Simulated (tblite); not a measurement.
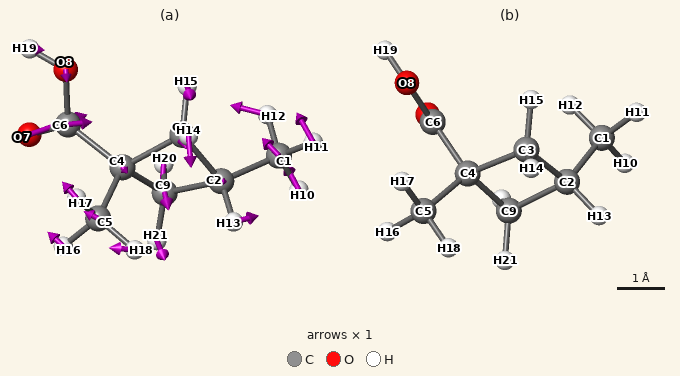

The structure of C$_{7}$H$_{12}$O$_{2}$ before (left) and after (right) a relaxation, at one scale. The purple arrows give the displacements, at their true length.

Style: ball-and-stick. Shown at a tilt.

These are results of tblite 0.8.0, GFN2-xTB geometry optimisation, gas phase, not measurements. 

Question: Summarise the run.

Answer: Over 89 geometry steps the energy falls by 0.296 eV. The atom that moves furthest after the best rigid fit is O7 (1.41 Å). By element the largest moves are O 1.41 Å, H 0.86 Å, C 0.59 Å. Among the contacts that change: C4–C6 1.571 → 1.511 Å, C3–C4 1.575 → 1.547 Å, C4–C9 1.561 → 1.539 Å, C6–O7 1.223 → 1.202 Å. Among the angles between lasting bonds that change: C6–O8–H19 103.2° → 110.0°, C3–C4–C6 117.4° → 112.0°, O7–C6–O8 118.6° → 122.0°. Among other motions, torsion angles change about C4–C6 by about 40°, C4–C9 by about 30°, C2–C3 by about 30°. The run took 0.52 s on 1 thread of Arm Neoverse V2, on a shared host.
